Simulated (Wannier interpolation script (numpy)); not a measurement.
# Spin Hall conductance of a buckled honeycomb sheet of PAs

Buckled honeycomb sheet of PAs, a = 3.456 Å in the plane, relaxed without spin–orbit coupling. Bands with spin–orbit coupling from PBE in Quantum ESPRESSO were turned into Wannier functions on 5 × 5 × 1 k-points and interpolated to 175 × 175 × 1 for the sum, with Fermi occupations at 100 K. The spin points along the normal z, the current along x and the field along y; exchanging x and y turns the sign.

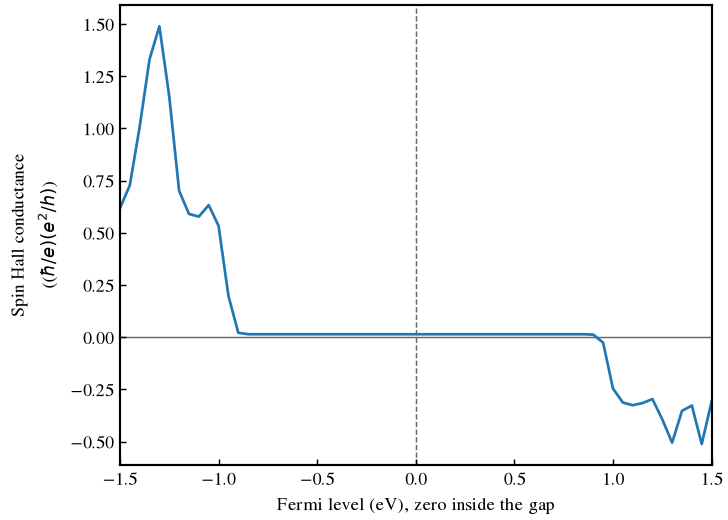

With the Fermi level in the gap the spin Hall conductance is practically zero. The curve lies farthest from zero at −1.30 eV, with 1.49 (ħ/e)(e²/h). Shifting the Fermi level leaves the bands as they are, which real doping does only roughly. The sum holds the intrinsic contribution only, without scattering. Whether such a sheet can be made isn't tested here.

Values given without a source come from calculations.

Wall times in the study that this comes from, which may hold more runs than are used here (PBE, spin-orbit, AsP, 2 atoms, cutoff 966 eV), on shared hosts:

| program | run | k-mesh | hardware | wall time |
| --- | --- | --- | --- | --- |
| Quantum ESPRESSO's pw.x | SCF | 7×7×1 | 4 MPI ranks of Arm Neoverse V2 | 20 s |
| Quantum ESPRESSO's pw.x | states at fixed density | 5×5×1 | 4 MPI ranks of Arm Neoverse V2 | 2.8 min |
| Wannier interpolation script | sums over meshes up to 175×175×1 | 5×5×1 | 4 threads of Arm Neoverse V2 | 2.2 s |

Each time is that of one step. Some steps read the files of earlier runs, which need not all be listed here.
